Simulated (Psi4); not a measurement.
## Single-point calculation of SiNH₃Cl₂

The run: single-point calculation of SiNH₃Cl₂, SMILES N[SiH](Cl)Cl. Method and program: TPSSh/def2-SVPD, RKS (Psi4 1.11).

The geometry comes from this level: PBE0-D4/def2-TZVP.

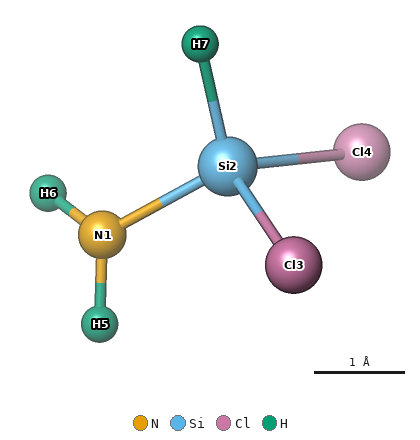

Figure 1. The structure (ball-and-stick view, seen at a tilt; atoms are numbered from 1 in the order of the input). Bond lengths as drawn: Cl–Si 2.04 to 2.06 Å, H–N 1.01 Å, H–Si 1.47 Å and N–Si 1.69 Å.

**Input file (calc.inp)**
```
memory 1.6 GB

molecule mol {
  0 1
  N     -0.051800     1.099600    -0.066300
  Si     0.221700    -0.569500    -0.034800
  Cl     0.681000    -1.079600     1.887200
  Cl    -1.383000    -1.725700    -0.595200
  H     -0.591000     1.544900     0.658900
  H     -0.138200     1.580900    -0.947500
  H      1.322600    -0.918600    -0.947800
  symmetry c1
}

set {
  basis       def2-SVPD
  scf_type    df
  level_shift 0.5
}

energy('tpssh')
print_variables()
```

Machine: 1 thread of Intel Xeon (Sapphire Rapids), 16 GiB of memory available, shared host.

Run as:
```bash
psi4 -i calc.inp -o calc.out -n 1
```

**The program's output**
```
Psi4 1.11 release

   => Loading Basis Set <=

    Name: DEF2-SVPD
    Role: ORBITAL
    Keyword: BASIS

         ---------------------------------------------------------
                                   SCF
                              RKS Reference
                        1 Threads,   1525 MiB Core
         ---------------------------------------------------------

  ==> Geometry <==

    Molecular point group: c1
    Full point group: C1

    Geometry (in Angstrom), charge = 0, multiplicity = 1:

       Center              X                  Y                   Z               Mass
    ------------   -----------------  -----------------  -----------------  -----------------
         N            0.108916687167     1.938365790166    -0.431979920632    14.003074004430
         SI           0.382416687167     0.269265790166    -0.400479920632    27.976926534650
         CL           0.841716687167    -0.240834209834     1.521520079368    34.968852682000
         CL          -1.222283312833    -0.886934209834    -0.960879920632    34.968852682000
         H           -0.430283312833     2.383665790166     0.293220079368     1.007825032230
         H            0.022516687167     2.419665790166    -1.313179920632     1.007825032230
         H            1.483316687167    -0.079834209834    -1.313479920632     1.007825032230

  Running in c1 symmetry.

  Rotational constants: A =      0.14912  B =      0.08306  C =      0.05797 [cm^-1]
  Rotational constants: A =   4470.62806  B =   2490.00744  C =   1737.99678 [MHz]
  Nuclear repulsion =  277.955799446983349

  Charge       = 0
  Multiplicity = 1
  Electrons    = 58
  Nalpha       = 29
  Nbeta        = 29

  ==> Algorithm <==

  SCF Algorithm Type is DF.
  DIIS enabled.
  MOM disabled.
  Fractional occupation disabled.
  Guess Type is SAD.
  Energy threshold   = 1.00e-06
  Density threshold  = 1.00e-06
  Integral threshold = 1.00e-12

  ==> Primary Basis <==

  Basis Set: DEF2-SVPD
    Blend: DEF2-SVPD
    Number of shells: 52
    Number of basis functions: 122
    Number of Cartesian functions: 130
    Spherical Harmonics?: true
    Max angular momentum: 2

  ==> DFT Potential <==

   => LibXC <=

    Version 7.1.2

   => Composite Functional: TPSSH <=

    TPSSh Hyb-GGA Exchange-Correlation Functional

    Deriv               =              1
    GGA                 =           TRUE
    Meta                =           TRUE

    Exchange Hybrid     =           TRUE
    MP2 Hybrid          =          FALSE

   => Exchange Functionals <=

    0.9000   Tao, Perdew, Staroverov & Scuseria

   => Exact (HF) Exchange <=

    0.1000               HF

   => Correlation Functionals <=

    1.0000   Tao, Perdew, Staroverov & Scuseria

   => LibXC Density Thresholds  <==

    XC_HYB_MGGA_XC_TPSSH:  1.00E-15

   => Molecular Quadrature <=

    Radial Scheme          =       TREUTLER
    Pruning Scheme         =           NONE
    Nuclear Scheme         =       TREUTLER

    Blocking Scheme        =         OCTREE
    BS radius alpha        =              1
    Pruning alpha          =              1
    Radial Points          =             75
    Spherical Points       =            302
    Total Points           =         151477
    Total Blocks           =           1211
    Max Points             =            256
    Max Functions          =            119
    Weights Tolerance      =       1.00E-15

   => Loading Basis Set <=

    Name: (DEF2-SVPD AUX)
    Role: JKFIT
    Keyword: DF_BASIS_SCF

  ==> Integral Setup <==

  DFHelper Memory: AOs need 0.062 GiB; user supplied 0.062 GiB.
  SCF_SUBTYPE=INCORE selected. In-core MEM_DF algorithm will be used.
  Using in-core AOs.

  ==> MemDFJK: Density-Fitted J/K Matrices <==

    J tasked:                   Yes
    K tasked:                   Yes
    wK tasked:                   No
    Memory [MiB]:                63
    Algorithm:                 Core
    Schwarz Cutoff:           1E-12
    Mask sparsity (%):       1.1287
    Fitting Condition:        1E-10

   => Auxiliary Basis Set <=

  Basis Set: (DEF2-SVPD AUX)
    Blend: DEF2-UNIVERSAL-JKFIT
    Number of shells: 157
    Number of basis functions: 515
    Number of Cartesian functions: 618
    Spherical Harmonics?: true
    Max angular momentum: 4

  Cached 50.0% of DFT collocation blocks in 0.558 [GiB].

  Minimum eigenvalue in the overlap matrix is 2.5177462925E-04.
  Reciprocal condition number of the overlap matrix is 3.0381663544E-05.
    Using symmetric orthogonalization.

  ==> Pre-Iterations <==

  SCF Guess: Superposition of Atomic Densities via on-the-fly atomic UHF (no occupation information).

   -------------------------
    Irrep   Nso     Nmo
   -------------------------
     A        122     122
   -------------------------
    Total     122     122
   -------------------------

  ==> Iterations <==

                           Total Energy        Delta E     RMS |[F,P]|

   @DF-RKS iter SAD: -1266.07942127276215   -1.26608e+03   0.00000e+00
   @DF-RKS iter   1: -1265.97705809842500    1.02363e-01   6.25127e-03 ADIIS/DIIS
   @DF-RKS iter   2: -1265.52933427325888    4.47724e-01   9.41661e-03 ADIIS/DIIS
   @DF-RKS iter   3: -1266.22023835861705   -6.90904e-01   1.10302e-03 ADIIS/DIIS
   @DF-RKS iter   4: -1266.22940519645658   -9.16684e-03   3.86566e-04 ADIIS/DIIS
   @DF-RKS iter   5: -1266.23054110980615   -1.13591e-03   7.96245e-05 DIIS
   @DF-RKS iter   6: -1266.23059398970258   -5.28799e-05   3.00551e-05 DIIS
   @DF-RKS iter   7: -1266.23060208179595   -8.09209e-06   4.19394e-06 DIIS
   @DF-RKS iter   8: -1266.23060223041898   -1.48623e-07   1.50020e-06 DIIS
   @DF-RKS iter   9: -1266.23060225028007   -1.98611e-08   2.79791e-07 DIIS
  Energy and wave function converged.

  ==> Post-Iterations <==

   Electrons on quadrature grid:
      Ntotal   =   57.9999737585 ; deviation = -2.624e-05

    Orbital Energies [Eh]
    ---------------------

    Doubly Occupied:

       1A   -101.369138     2A   -101.362867     3A    -66.072522
       4A    -14.272267     5A     -9.393519     6A     -9.387194
       7A     -7.146631     8A     -7.140332     9A     -7.140046
      10A     -7.140014    11A     -7.134046    12A     -7.133936
      13A     -5.300957    14A     -3.654853    15A     -3.653048
      16A     -3.650318    17A     -0.860032    18A     -0.819954
      19A     -0.802491    20A     -0.537090    21A     -0.506506
      22A     -0.432313    23A     -0.403021    24A     -0.394448
      25A     -0.337907    26A     -0.327040    27A     -0.317163
      28A     -0.312668    29A     -0.277009

    Virtual:

      30A     -0.002926    31A     -0.000691    32A      0.018367
      33A      0.034005    34A      0.047175    35A      0.062770
      36A      0.068536    37A      0.071409    38A      0.080721
      39A      0.087975    40A      0.097358    41A      0.107371
      42A      0.123759    43A      0.136483    44A      0.145752
      45A      0.156713    46A      0.165036    47A      0.169483
      48A      0.178326    49A      0.188370    50A      0.222273
      51A      0.236864    52A      0.253798    53A      0.269723
      54A      0.272854    55A      0.285892    56A      0.290973
      57A      0.295571    58A      0.312539    59A      0.328899
      60A      0.333363    61A      0.343452    62A      0.347302
      63A      0.364958    64A      0.368185    65A      0.379536
      66A      0.391362    67A      0.416235    68A      0.429211
      69A      0.459551    70A      0.471180    71A      0.488799
      72A      0.507490    73A      0.531668    74A      0.542343
      75A      0.572271    76A      0.616251    77A      0.642893
      78A      0.706189    79A      0.742421    80A      0.766744
      81A      0.776975    82A      0.785794    83A      0.865739
      84A      0.871204    85A      0.908051    86A      0.923286
      87A      0.948704    88A      0.964959    89A      0.971126
      90A      0.975452    91A      0.980505    92A      0.986169
      93A      1.008518    94A      1.043426    95A      1.079468
      96A      1.089276    97A      1.124260    98A      1.155125
      99A      1.175151   100A      1.196853   101A      1.239487
     102A      1.244915   103A      1.279903   104A      1.348990
     105A      1.481188   106A      1.504395   107A      1.582406
     108A      1.613758   109A      1.753427   110A      1.788334
     111A      1.807185   112A      1.832159   113A      1.910147
     114A      2.053784   115A      2.185547   116A      2.250748
     117A      2.303855   118A      2.638723   119A      2.644350
     120A      2.835608   121A      3.244693   122A      3.486353

    Final Occupation by Irrep:
              A
    DOCC [    29 ]
    NA   [    29 ]
    NB   [    29 ]

  @DF-RKS Final Energy: -1266.23060225028007

   => Energetics <=

    Nuclear Repulsion Energy =            277.9557994469833488
    One-Electron Energy =               -2301.2140460175060070
    Two-Electron Energy =                 834.2746740473099862
    DFT Exchange-Correlation Energy =     -77.2470297270673001
    Empirical Dispersion Energy =           0.0000000000000000
    VV10 Nonlocal Energy =                  0.0000000000000000
    Total Energy =                      -1266.2306022502800715

Computation Completed

Properties will be evaluated at   0.000000,   0.000000,   0.000000 [a0]

Properties computed using the SCF density matrix

 Multipole Moments:

 ------------------------------------------------------------------------------------
     Multipole            Electronic (a.u.)      Nuclear  (a.u.)        Total (a.u.)
 ------------------------------------------------------------------------------------

 L = 1.  Multiply by 2.5417464519 to convert [e a0] to [Debye]
 Dipole X            :         -1.3853438            1.3646995           -0.0206443
 Dipole Y            :         -4.5852997            5.4607715            0.8754717
 Dipole Z            :          2.3357895           -2.7082334           -0.3724439
 Magnitude           :                                                    0.9516257

 ------------------------------------------------------------------------------------

	total time  =         15 seconds =       0.25 minutes

  Variable Map:
  ----------------------------------------------------------------------------
  "CURRENT ENERGY"              =>   -1266.230602250280
  "CURRENT REFERENCE ENERGY"    =>   -1266.230602250280
  "DD SOLVATION ENERGY"         =>       0.000000000000
  "DFT FUNCTIONAL TOTAL ENERGY" =>   -1266.230602250280
  "DFT TOTAL ENERGY"            =>   -1266.230602250280
  "DFT VV10 ENERGY"             =>       0.000000000000
  "DFT XC ENERGY"               =>     -77.247029727067
  "GRID ELECTRONS ALPHA"        =>      28.999986879262
  "GRID ELECTRONS BETA"         =>      28.999986879262
  "GRID ELECTRONS TOTAL"        =>      57.999973758524
  "NUCLEAR REPULSION ENERGY"    =>     277.955799446983
  "ONE-ELECTRON ENERGY"         =>   -2301.214046017506
  "PCM POLARIZATION ENERGY"     =>       0.000000000000
  "PE ENERGY"                   =>       0.000000000000
  "SCF ITERATION ENERGY"        =>   -1266.230602250280
  "SCF ITERATIONS"              =>       9.000000000000
  "SCF TOTAL ENERGY"            =>   -1266.230602250280
  "TWO-ELECTRON ENERGY"         =>     834.274674047310
  "XC GRID RADIAL POINTS"       =>      75.000000000000
  "XC GRID SPHERICAL POINTS"    =>     302.000000000000
  "XC GRID TOTAL POINTS"        =>  151477.000000000000

  Array Variable Map:
  ----------------------------------------------------------------------------
  "CURRENT DIPOLE"              =>      -0.020644307934 ... -0.372443886620 1 by 3
  "SCF DIPOLE"                  =>      -0.020644307934 ... -0.372443886620 1 by 3
  "SCF TOTAL ENERGIES"          =>   -1266.079421272762 ... -1266.230602250280 1 by 10

    Psi4 run time: 0:00:15.57
```

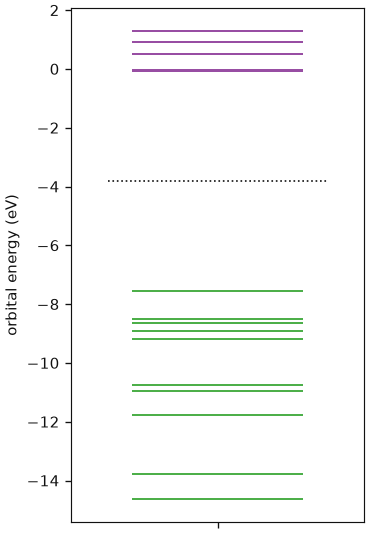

Figure 2. Orbital energies near the frontier; the dotted line parts filled from empty levels, and levels within 0.02 eV of each other stand side by side. Highest filled −7.54 eV, lowest empty −0.08 eV, 7.46 eV apart.

**Key numbers**

```json
{"quantity": "outcome", "value": "converged"}
{"quantity": "total energy", "value": "−1266.230602 hartree"}
{"quantity": "basis functions", "value": "122"}
{"quantity": "HOMO", "value": "−7.54 eV"}
{"quantity": "LUMO", "value": "−0.08 eV"}
{"quantity": "dipole moment", "value": "2.42 D"}
{"quantity": "wall time", "value": "17 s"}
{"quantity": "peak memory", "value": "0.84 GiB"}
```
